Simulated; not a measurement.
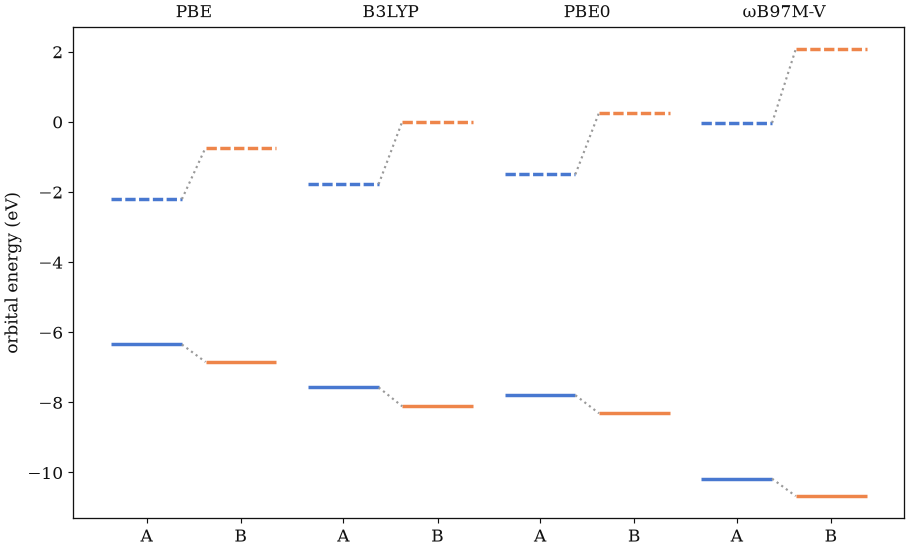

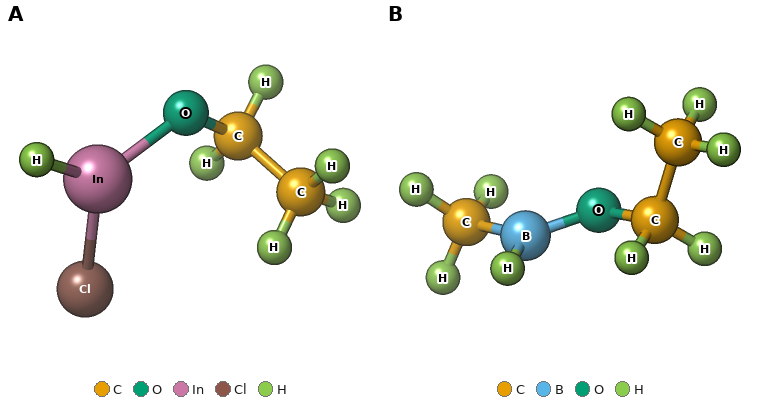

One change: A, C₂H₆ClInO (SMILES CC[O][InH][Cl]), becomes B, C₃H₉BO (SMILES CBOCC). InHCl (bound through In) on O is replaced by CH₄B (bound through B). HOMO (solid) and LUMO (dashed) computed in def2-TZVPP at PBE0-D4/def2-TZVP geometries, both minima by their frequencies, gas phase. Empty levels above zero depend strongly on the basis.

**What does the change do to HOMO and LUMO?**

PBE: the HOMO falls by 0.50 eV, the LUMO rises by 1.46 eV, and the separation goes from 4.15 to 6.11 eV. B3LYP: the HOMO falls by 0.54 eV, the LUMO rises by 1.78 eV, and the separation goes from 5.80 to 8.12 eV. PBE0: the HOMO falls by 0.52 eV, the LUMO rises by 1.75 eV, and the separation goes from 6.30 to 8.57 eV. ωB97M-V: the HOMO falls by 0.50 eV, the LUMO rises by 2.10 eV, and the separation goes from 10.15 to 12.74 eV.

**Do the functionals agree on the effect?**

They agree on the direction for both levels; the HOMO shift lies between −0.54 and −0.50 eV and the LUMO shift between 1.46 and 2.10 eV, while the separations themselves differ by up to 6.6 eV between functionals.

Note: core potentials past krypton; spin-orbit coupling is left out, and with In it can shift these values; one conformer of each flexible molecule.
